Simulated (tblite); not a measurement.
## C3H8OSi: geometry relaxation (part 1 of 3)

The run: geometry relaxation of C3H8OSi. Method and program: GFN2-xTB geometry optimisation, gas phase (tblite 0.8.0).

It belongs to a series of runs on one base structure; here: H on Si replaced by COCH3.

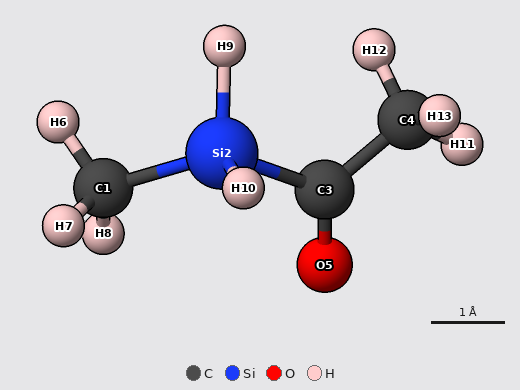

Fig. 1: The structure as given in the input (ball-and-stick view, seen at a tilt; atoms are numbered from 1 in the order of the input). Bond lengths as drawn: C–C 1.50 Å, C–H 1.09 to 1.14 Å, C–O 1.22 Å, C–Si 1.83 to 1.85 Å and H–Si 1.46 to 1.48 Å.

### Input
```
{"job": {"kind": "relax", "xc": "GFN2-xTB", "basis": "xTB"}, "charge": 0, "multiplicity": 1}
C     -2.168500     0.057700    -0.265700
Si    -0.562300     0.082500     0.612200
C      0.859800    -0.597500    -0.360600
C      2.183800     0.092200    -0.174400
O      0.732700    -1.531300    -1.128300
H     -2.559500     1.106100    -0.394800
H     -2.925200    -0.424200     0.411200
H     -2.178300    -0.447800    -1.227400
H     -0.226700     1.502900     0.872900
H     -0.558900    -0.610400     1.902200
H      2.945900    -0.319600    -0.855900
H      1.969900     1.164800    -0.325200
H      2.482700    -0.074900     0.916200
```

The first line tells a small driver script what to run in tblite; the rest is the geometry in Å.

Run on 1 CPU thread, shared host.

Command:
```bash
OMP_NUM_THREADS=1 python <driver script> task.json out
```

### What the program printed
```
step      E/eV     max force
  0    -442.19621    2.472
  1    -442.35649    1.032
  2    -442.38319    1.171
  3    -442.40496    0.414
  4    -442.42196    0.411
  5    -442.43512    0.349
  6    -442.44064    0.162
  7    -442.44455    0.188
  8    -442.44901    0.321
  9    -442.45343    0.340
 10    -442.45693    0.228
 11    -442.45926    0.142
 12    -442.46083    0.171
 13    -442.46219    0.119
 14    -442.46366    0.110
 15    -442.46548    0.119
 16    -442.46792    0.218
 17    -442.47074    0.231
 18    -442.47324    0.154
 19    -442.47503    0.105
 20    -442.47620    0.103
 21    -442.47717    0.115
 22    -442.47808    0.087
 23    -442.47890    0.089
 24    -442.47974    0.106
 25    -442.48067    0.140
 26    -442.48165    0.119
 27    -442.48247    0.085
 28    -442.48301    0.073
 29    -442.48337    0.055
 30    -442.48370    0.055
 31    -442.48404    0.060
 32    -442.48444    0.077
 33    -442.48489    0.073
 34    -442.48543    0.067
 35    -442.48603    0.068
 36    -442.48662    0.060
 37    -442.48703    0.051
 38    -442.48726    0.032
 39    -442.48738    0.027
 40    -442.48749    0.027
 41    -442.48762    0.037
 42    -442.48776    0.041
 43    -442.48788    0.031
 44    -442.48800    0.030
 45    -442.48816    0.042
 46    -442.48841    0.063
 47    -442.48872    0.066
 48    -442.48899    0.058
 49    -442.48918    0.044
 50    -442.48938    0.035
 51    -442.48966    0.068
 52    -442.49008    0.088
 53    -442.49056    0.078
 54    -442.49097    0.051
 55    -442.49127    0.042
 56    -442.49157    0.050
 57    -442.49202    0.063
 58    -442.49281    0.087
 59    -442.49387    0.079
 60    -442.49338    0.445
 61    -442.49503    0.153
 62    -442.49395    0.427
 63    -442.49693    0.072
 64    -442.49785    0.070
 65    -442.49881    0.097
 66    -442.49991    0.058
 67    -442.50038    0.057
 68    -442.50088    0.055
 69    -442.50146    0.053
 70    -442.50198    0.065
 71    -442.50247    0.068
 72    -442.50291    0.052
 73    -442.50322    0.062
 74    -442.50335    0.046
 75    -442.50350    0.032
 76    -442.50361    0.035
 77    -442.50379    0.039
 78    -442.50396    0.031
 79    -442.50412    0.029
 80    -442.50424    0.030
 81    -442.50433    0.029
 82    -442.50440    0.039
 83    -442.50447    0.021
 84    -442.50453    0.015
 85    -442.50461    0.021
 86    -442.50467    0.023
 87    -442.50483    0.030
 88    -442.50497    0.034
 89    -442.50512    0.031
 90    -442.50525    0.033
 91    -442.50534    0.067
 92    -442.50553    0.048
 93    -442.50574    0.029
 94    -442.50617    0.025
 95    -442.50648    0.048
 96    -442.50671    0.109
 97    -442.50681    0.066
 98    -442.50721    0.038
 99    -442.50742    0.040
100    -442.50776    0.043
101    -442.50801    0.035
102    -442.50820    0.034
103    -442.50823    0.018
104    -442.50826    0.019
105    -442.50836    0.031
106    -442.50843    0.036
107    -442.50859    0.032
108    -442.50875    0.037
109    -442.50885    0.035
110    -442.50896    0.021
111    -442.50902    0.015
112    -442.50906    0.019
113    -442.50908    0.011
114    -442.50910    0.010
```

### Trajectory as extended XYZ (Å, eV, eV/Å), 37 of the 115 frames kept, from step=0 to step=114
```
13
Properties=species:S:1:pos:R:3:forces:R:3 step=0 energy=-442.19621
C    -2.1685    0.0577   -0.2657   -2.4150   0.5160   0.1020
Si   -0.5623    0.0825    0.6122    0.2750   0.9790   1.4920
C     0.8598   -0.5975   -0.3606    1.0500  -0.7220  -1.0360
C     2.1838    0.0922   -0.1744    0.1480  -0.0980   1.0240
O     0.7327   -1.5313   -1.1283   -0.0260   0.0450   0.0900
H    -2.5595    1.1061   -0.3948    0.4080  -1.0160  -0.1030
H    -2.9252   -0.4242    0.4112    0.5440   0.2480  -0.8150
H    -2.1783   -0.4478   -1.2274   -0.0300   0.0380   0.1220
H    -0.2267    1.5029    0.8729    0.0390  -0.1260   0.0730
H    -0.5589   -0.6104    1.9022   -0.0360  -0.0890   0.0470
H     2.9459   -0.3196   -0.8559   -0.2920   0.3830   0.3800
H     1.9699    1.1648   -0.3252    0.5630  -0.5060   0.0610
H     2.4827   -0.0749    0.9162   -0.2280   0.3460  -1.4380
13
Properties=species:S:1:pos:R:3:forces:R:3 step=3 energy=-442.40496
C    -2.2170    0.0671   -0.2606    0.2250  -0.0560   0.1140
Si   -0.5633    0.1119    0.6477   -0.0550  -0.0090  -0.0080
C     0.8811   -0.6101   -0.3798   -0.2290  -0.0830  -0.0220
C     2.1896    0.0869   -0.1591   -0.1940  -0.0760  -0.2280
O     0.7349   -1.5420   -1.1371    0.1050  -0.0230  -0.0460
H    -2.5546    1.0836   -0.4038   -0.1820   0.1030  -0.1890
H    -2.9237   -0.4241    0.3885   -0.3690  -0.1760  -0.0670
H    -2.1812   -0.4442   -1.2182   -0.0280   0.0170   0.0930
H    -0.2222    1.5078    0.8795    0.1140   0.2650   0.1600
H    -0.5608   -0.6171    1.9105   -0.0390  -0.0770   0.1360
H     2.9382   -0.3021   -0.8383    0.2350   0.0810  -0.0020
H     1.9957    1.1454   -0.3219    0.3030  -0.0100   0.0010
H     2.4790   -0.0628    0.8749    0.1150   0.0450   0.0570
13
Properties=species:S:1:pos:R:3:forces:R:3 step=6 energy=-442.44064
C    -2.2212    0.0667   -0.2462   -0.1530   0.0230   0.0260
Si   -0.5673    0.1240    0.6630    0.0450  -0.0050   0.0400
C     0.8671   -0.6195   -0.3883    0.0630   0.1450   0.0370
C     2.1808    0.0770   -0.1722    0.1330   0.0550   0.0390
O     0.7436   -1.5515   -1.1468   -0.1040  -0.0490  -0.0130
H    -2.5717    1.0810   -0.4259   -0.0870  -0.0730  -0.0100
H    -2.9597   -0.4396    0.3696   -0.0810   0.0370  -0.0820
H    -2.1830   -0.4420   -1.2045    0.0950  -0.0490   0.0340
H    -0.2088    1.5331    0.8995    0.0240  -0.0750   0.0820
H    -0.5660   -0.6262    1.9264   -0.0270   0.0490  -0.0340
H     2.9585   -0.2887   -0.8324    0.0760  -0.1030  -0.0870
H     2.0359    1.1410   -0.3224    0.0260   0.1170  -0.0790
H     2.4876   -0.0548    0.8625   -0.0100  -0.0730   0.0470
13
Properties=species:S:1:pos:R:3:forces:R:3 step=10 energy=-442.45693
C    -2.2400    0.0664   -0.2359    0.0800  -0.0370  -0.0440
Si   -0.5704    0.1304    0.6710   -0.0930   0.0170  -0.0680
C     0.8738   -0.6030   -0.3930   -0.0160   0.0240   0.0050
C     2.2029    0.0831   -0.1803   -0.0420  -0.0280  -0.0610
O     0.7291   -1.5459   -1.1394    0.0300   0.1930   0.1170
H    -2.6035    1.0694   -0.4407   -0.0140   0.0120   0.0020
H    -3.0016   -0.4427    0.3467    0.0210  -0.0040   0.0460
H    -2.1616   -0.4519   -1.1877    0.0440  -0.0320   0.0010
H    -0.1960    1.5296    0.9307   -0.0070  -0.0350   0.0480
H    -0.5751   -0.6219    1.9297   -0.0140  -0.0050  -0.0090
H     2.9795   -0.3016   -0.8416   -0.0780  -0.0060   0.0640
H     2.0679    1.1539   -0.3389    0.0770  -0.1180   0.0000
H     2.4906   -0.0654    0.8617    0.0130   0.0190  -0.1020
13
Properties=species:S:1:pos:R:3:forces:R:3 step=13 energy=-442.46219
C    -2.2424    0.0635   -0.2377   -0.0340   0.0040  -0.0150
Si   -0.5788    0.1339    0.6686    0.0200   0.0240   0.0670
C     0.8742   -0.5868   -0.3885   -0.0790   0.0690   0.0570
C     2.2068    0.0829   -0.1858   -0.0290  -0.0070   0.0380
O     0.7243   -1.5295   -1.1295   -0.0340  -0.0590  -0.0830
H    -2.6141    1.0647   -0.4445    0.0340  -0.0260  -0.0310
H    -3.0091   -0.4426    0.3441    0.0810  -0.0180   0.0140
H    -2.1489   -0.4602   -1.1840   -0.0110  -0.0290  -0.0370
H    -0.1936    1.5231    0.9466   -0.0200   0.0430   0.0430
H    -0.5799   -0.6200    1.9274   -0.0200  -0.0190  -0.0220
H     2.9784   -0.3106   -0.8412   -0.0130  -0.0660  -0.0410
H     2.0853    1.1498   -0.3459    0.0560   0.0600  -0.0160
H     2.4934   -0.0678    0.8526    0.0490   0.0230   0.0270
13
Properties=species:S:1:pos:R:3:forces:R:3 step=16 energy=-442.46792
C    -2.2450    0.0587   -0.2441    0.0790  -0.0130   0.0000
Si   -0.5894    0.1455    0.6774    0.0250   0.0440   0.0110
C     0.8599   -0.5649   -0.3809    0.1140  -0.1330  -0.1300
C     2.2058    0.0819   -0.1887    0.1020   0.0680   0.0110
O     0.7123   -1.5088   -1.1256   -0.1170   0.0680   0.0290
H    -2.6210    1.0554   -0.4578    0.0060  -0.0090  -0.0590
H    -3.0033   -0.4486    0.3451    0.0180  -0.0340  -0.0060
H    -2.1366   -0.4754   -1.1852   -0.0410   0.0140   0.0250
H    -0.1949    1.5265    0.9767   -0.0430   0.0660   0.0340
H    -0.5906   -0.6239    1.9226   -0.0240  -0.0510   0.0400
H     2.9692   -0.3335   -0.8453   -0.1060  -0.0560  -0.0190
H     2.1216    1.1520   -0.3568   -0.0150   0.0370  -0.0160
H     2.5077   -0.0643    0.8449    0.0030   0.0000   0.0800
13
Properties=species:S:1:pos:R:3:forces:R:3 step=19 energy=-442.47503
C    -2.2394    0.0519   -0.2514    0.0690   0.0060   0.0390
Si   -0.5953    0.1640    0.6902    0.0750  -0.0170  -0.0230
C     0.8539   -0.5418   -0.3772    0.0420   0.0210   0.0290
C     2.2147    0.0862   -0.1897    0.0010  -0.0510  -0.0300
O     0.6813   -1.4795   -1.1238   -0.0100   0.0850   0.0140
H    -2.6271    1.0407   -0.4823    0.0000  -0.0210  -0.0340
H    -2.9893   -0.4598    0.3457   -0.0110   0.0000  -0.0320
H    -2.1260   -0.4941   -1.1852    0.0040   0.0130   0.0420
H    -0.2043    1.5398    1.0198   -0.0620   0.0410   0.0150
H    -0.6080   -0.6352    1.9196   -0.0140  -0.0120   0.0100
H     2.9446   -0.3715   -0.8548    0.0090   0.0170   0.0030
H     2.1644    1.1590   -0.3731   -0.0520  -0.0910  -0.0010
H     2.5260   -0.0592    0.8445   -0.0500   0.0090  -0.0330
13
Properties=species:S:1:pos:R:3:forces:R:3 step=22 energy=-442.47808
C    -2.2303    0.0501   -0.2501   -0.0320   0.0060   0.0000
Si   -0.5891    0.1705    0.6950   -0.0300   0.0220   0.0680
C     0.8564   -0.5297   -0.3721   -0.0570   0.0290   0.0330
C     2.2196    0.0824   -0.1926   -0.0110  -0.0290   0.0060
O     0.6663   -1.4590   -1.1235   -0.0020  -0.0290  -0.0740
H    -2.6284    1.0318   -0.4958    0.0350  -0.0060   0.0110
H    -2.9838   -0.4636    0.3422    0.0180   0.0210   0.0010
H    -2.1200   -0.5006   -1.1802    0.0630  -0.0220   0.0040
H    -0.2170    1.5496    1.0388   -0.0490   0.0060   0.0040
H    -0.6164   -0.6407    1.9190    0.0090   0.0140  -0.0160
H     2.9374   -0.3859   -0.8596    0.0860   0.0000  -0.0160
H     2.1738    1.1522   -0.3807   -0.0320  -0.0040  -0.0240
H     2.5273   -0.0567    0.8419    0.0020  -0.0100   0.0050
13
Properties=species:S:1:pos:R:3:forces:R:3 step=25 energy=-442.48067
C    -2.2238    0.0482   -0.2492    0.0140  -0.0180  -0.0240
Si   -0.5902    0.1811    0.7086   -0.0520   0.0000  -0.0330
C     0.8504   -0.5183   -0.3672    0.0210  -0.0930  -0.1020
C     2.2229    0.0745   -0.1965    0.0180   0.0340   0.0010
O     0.6505   -1.4375   -1.1309   -0.0570   0.0360   0.0070
H    -2.6253    1.0232   -0.5088    0.0210   0.0420   0.0080
H    -2.9783   -0.4652    0.3392   -0.0210   0.0050   0.0340
H    -2.1026   -0.5109   -1.1732    0.0720  -0.0200   0.0070
H    -0.2370    1.5618    1.0601   -0.0220   0.0090   0.0060
H    -0.6235   -0.6450    1.9181    0.0210  -0.0070   0.0480
H     2.9420   -0.3991   -0.8643   -0.0310   0.0170   0.0560
H     2.1809    1.1431   -0.3925   -0.0080   0.0160  -0.0240
H     2.5297   -0.0556    0.8388    0.0250  -0.0210   0.0160
13
Properties=species:S:1:pos:R:3:forces:R:3 step=28 energy=-442.48301
C    -2.2178    0.0460   -0.2502    0.0100   0.0000   0.0110
Si   -0.5930    0.1871    0.7166    0.0560  -0.0410  -0.0240
C     0.8469   -0.5162   -0.3701   -0.0100   0.0200   0.0030
C     2.2248    0.0698   -0.1977   -0.0440   0.0040   0.0030
O     0.6314   -1.4222   -1.1435   -0.0220   0.0070  -0.0150
H    -2.6160    1.0215   -0.5162    0.0120  -0.0050  -0.0160
H    -2.9739   -0.4634    0.3409   -0.0190   0.0090  -0.0180
H    -2.0789   -0.5208   -1.1671    0.0120  -0.0050   0.0110
H    -0.2596    1.5723    1.0737    0.0020  -0.0250  -0.0020
H    -0.6243   -0.6476    1.9225    0.0270   0.0200   0.0230
H     2.9458   -0.4054   -0.8614   -0.0380   0.0030   0.0350
H     2.1779    1.1369   -0.4042    0.0200   0.0020   0.0100
H     2.5323   -0.0575    0.8388   -0.0060   0.0110  -0.0200
13
Properties=species:S:1:pos:R:3:forces:R:3 step=32 energy=-442.48444
C    -2.2118    0.0437   -0.2492    0.0060  -0.0090  -0.0040
Si   -0.5893    0.1856    0.7210   -0.0610   0.0180   0.0430
C     0.8406   -0.5098   -0.3724   -0.0080  -0.0090  -0.0150
C     2.2193    0.0689   -0.1985    0.0260   0.0030  -0.0050
O     0.6148   -1.4076   -1.1532    0.0210   0.0220  -0.0120
H    -2.6081    1.0170   -0.5264    0.0270  -0.0080  -0.0120
H    -2.9751   -0.4610    0.3368   -0.0030   0.0050  -0.0120
H    -2.0619   -0.5295   -1.1605   -0.0130  -0.0060   0.0040
H    -0.2708    1.5718    1.0850    0.0250  -0.0110  -0.0060
H    -0.6190   -0.6448    1.9295    0.0310   0.0020   0.0200
H     2.9390   -0.4135   -0.8554    0.0010  -0.0250  -0.0380
H     2.1854    1.1352   -0.4100   -0.0120   0.0090   0.0070
H     2.5326   -0.0556    0.8356   -0.0420   0.0090   0.0310
13
Properties=species:S:1:pos:R:3:forces:R:3 step=35 energy=-442.48603
C    -2.2037    0.0398   -0.2471   -0.0240  -0.0190  -0.0330
Si   -0.5918    0.1842    0.7347   -0.0060  -0.0050  -0.0300
C     0.8307   -0.5029   -0.3764    0.0390  -0.0120  -0.0140
C     2.2144    0.0669   -0.2000    0.0140   0.0020  -0.0010
O     0.5998   -1.3877   -1.1710    0.0120   0.0530   0.0200
H    -2.5910    1.0104   -0.5416    0.0120   0.0370  -0.0070
H    -2.9792   -0.4561    0.3276   -0.0250  -0.0110   0.0320
H    -2.0438   -0.5407   -1.1511    0.0010  -0.0340  -0.0250
H    -0.2794    1.5690    1.0949    0.0430   0.0520   0.0100
H    -0.6036   -0.6398    1.9441    0.0120  -0.0380   0.0520
H     2.9320   -0.4254   -0.8543   -0.0250   0.0110   0.0010
H     2.1895    1.1338   -0.4145   -0.0170  -0.0210  -0.0140
H     2.5219   -0.0510    0.8370   -0.0350  -0.0140   0.0090
13
Properties=species:S:1:pos:R:3:forces:R:3 step=38 energy=-442.48726
C    -2.2008    0.0351   -0.2489   -0.0040  -0.0040   0.0020
Si   -0.5937    0.1818    0.7426    0.0320   0.0010   0.0040
C     0.8269   -0.4974   -0.3787   -0.0100   0.0200   0.0230
C     2.2114    0.0661   -0.2001   -0.0190  -0.0010   0.0150
O     0.5917   -1.3705   -1.1840   -0.0060   0.0020  -0.0190
H    -2.5758    1.0090   -0.5525    0.0020  -0.0080  -0.0030
H    -2.9842   -0.4525    0.3240   -0.0060   0.0110   0.0030
H    -2.0330   -0.5522   -1.1478   -0.0170  -0.0220  -0.0040
H    -0.2791    1.5700    1.1004    0.0220   0.0030   0.0000
H    -0.5893   -0.6389    1.9592   -0.0060  -0.0010  -0.0200
H     2.9241   -0.4327   -0.8539    0.0080   0.0190   0.0210
H     2.1887    1.1318   -0.4182   -0.0030  -0.0030  -0.0190
H     2.5088   -0.0492    0.8400    0.0070  -0.0160  -0.0020
13
Properties=species:S:1:pos:R:3:forces:R:3 step=41 energy=-442.48762
C    -2.2004    0.0333   -0.2494    0.0160  -0.0020   0.0080
Si   -0.5919    0.1820    0.7439   -0.0340   0.0140  -0.0030
C     0.8253   -0.4955   -0.3780   -0.0020  -0.0200  -0.0290
C     2.2091    0.0663   -0.1984    0.0160   0.0050  -0.0010
O     0.5899   -1.3651   -1.1875   -0.0090   0.0140  -0.0010
H    -2.5728    1.0079   -0.5551    0.0040  -0.0180  -0.0060
H    -2.9861   -0.4505    0.3243    0.0080   0.0140   0.0010
H    -2.0339   -0.5575   -1.1475   -0.0140  -0.0010   0.0250
H    -0.2747    1.5707    1.1015    0.0130  -0.0130  -0.0040
H    -0.5874   -0.6395    1.9597   -0.0060  -0.0010  -0.0160
H     2.9231   -0.4317   -0.8510    0.0110  -0.0030   0.0050
H     2.1885    1.1310   -0.4211   -0.0070   0.0060   0.0060
H     2.5070   -0.0509    0.8408    0.0040   0.0050   0.0140
13
Properties=species:S:1:pos:R:3:forces:R:3 step=44 energy=-442.48800
C    -2.1976    0.0305   -0.2483   -0.0180   0.0060  -0.0020
Si   -0.5927    0.1833    0.7468    0.0090  -0.0100  -0.0200
C     0.8222   -0.4928   -0.3802    0.0100   0.0030  -0.0100
C     2.2077    0.0662   -0.1965    0.0020  -0.0080  -0.0080
O     0.5835   -1.3548   -1.1964    0.0000   0.0050  -0.0070
H    -2.5659    1.0033   -0.5619   -0.0030   0.0130  -0.0170
H    -2.9884   -0.4452    0.3239   -0.0010   0.0010   0.0290
H    -2.0334   -0.5665   -1.1420    0.0070  -0.0120   0.0120
H    -0.2694    1.5700    1.1039    0.0030   0.0000   0.0000
H    -0.5841   -0.6398    1.9604   -0.0110  -0.0070  -0.0010
H     2.9234   -0.4324   -0.8466    0.0070  -0.0090   0.0000
H     2.1869    1.1302   -0.4245    0.0010  -0.0050   0.0300
H     2.5034   -0.0516    0.8438   -0.0060   0.0260  -0.0060
13
Properties=species:S:1:pos:R:3:forces:R:3 step=48 energy=-442.48899
C    -2.1973    0.0261   -0.2455   -0.0120   0.0110   0.0040
Si   -0.5922    0.1848    0.7462    0.0350  -0.0130   0.0170
C     0.8184   -0.4850   -0.3894   -0.0030   0.0180   0.0290
C     2.2064    0.0635   -0.1940   -0.0140   0.0020   0.0120
O     0.5690   -1.3276   -1.2218    0.0370  -0.0240  -0.0370
H    -2.5525    0.9949   -0.5857   -0.0190   0.0040  -0.0100
H    -2.9933   -0.4300    0.3361   -0.0010   0.0250   0.0200
H    -2.0336   -0.5944   -1.1227    0.0020  -0.0160  -0.0040
H    -0.2528    1.5666    1.1093   -0.0260  -0.0030  -0.0030
H    -0.5834   -0.6442    1.9565   -0.0050  -0.0010  -0.0070
H     2.9284   -0.4375   -0.8352   -0.0050   0.0020  -0.0060
H     2.1847    1.1273   -0.4212    0.0250   0.0100  -0.0140
H     2.4938   -0.0440    0.8496   -0.0140  -0.0150   0.0000
13
Properties=species:S:1:pos:R:3:forces:R:3 step=51 energy=-442.48966
C    -2.2010    0.0276   -0.2435    0.0330  -0.0050   0.0000
Si   -0.5881    0.1814    0.7419   -0.0600   0.0080  -0.0180
C     0.8198   -0.4874   -0.3932    0.0160  -0.0370  -0.0550
C     2.2049    0.0642   -0.1912    0.0250   0.0190  -0.0070
O     0.5774   -1.3271   -1.2320    0.0280   0.0290   0.0270
H    -2.5537    0.9953   -0.5918   -0.0010  -0.0230   0.0030
H    -2.9956   -0.4194    0.3480    0.0100   0.0310  -0.0030
H    -2.0422   -0.6030   -1.1162   -0.0190   0.0120   0.0320
H    -0.2443    1.5625    1.1027   -0.0250   0.0000   0.0010
H    -0.5858   -0.6468    1.9510    0.0050  -0.0140   0.0160
H     2.9319   -0.4330   -0.8305   -0.0170   0.0030   0.0050
H     2.1839    1.1288   -0.4160    0.0130   0.0030  -0.0200
H     2.4882   -0.0427    0.8530   -0.0070  -0.0260   0.0190
13
Properties=species:S:1:pos:R:3:forces:R:3 step=54 energy=-442.49097
C    -2.2012    0.0267   -0.2388   -0.0150  -0.0090  -0.0090
Si   -0.5867    0.1787    0.7390   -0.0120  -0.0060  -0.0260
C     0.8206   -0.4817   -0.4065    0.0040   0.0100  -0.0340
C     2.2049    0.0661   -0.1858    0.0060  -0.0010  -0.0130
O     0.5843   -1.3026   -1.2651    0.0000   0.0250   0.0440
H    -2.5481    0.9841   -0.6200    0.0410  -0.0110   0.0040
H    -2.9993   -0.3867    0.3715   -0.0070   0.0010  -0.0100
H    -2.0511   -0.6358   -1.0890   -0.0390   0.0080   0.0220
H    -0.2373    1.5565    1.1046   -0.0270   0.0070   0.0060
H    -0.5884   -0.6560    1.9447    0.0180  -0.0060   0.0020
H     2.9340   -0.4353   -0.8186    0.0140  -0.0050   0.0140
H     2.1924    1.1299   -0.4167    0.0050  -0.0070   0.0080
H     2.4715   -0.0434    0.8630    0.0110  -0.0050  -0.0100
```

Run time: the GFN2-xTB geometry optimisation behind this (13 atoms in its input) took 0.51 s (wall time) on one thread of Arm Neoverse V1, with a peak memory of 0.17 GiB. The machine was shared, so the time is rough.
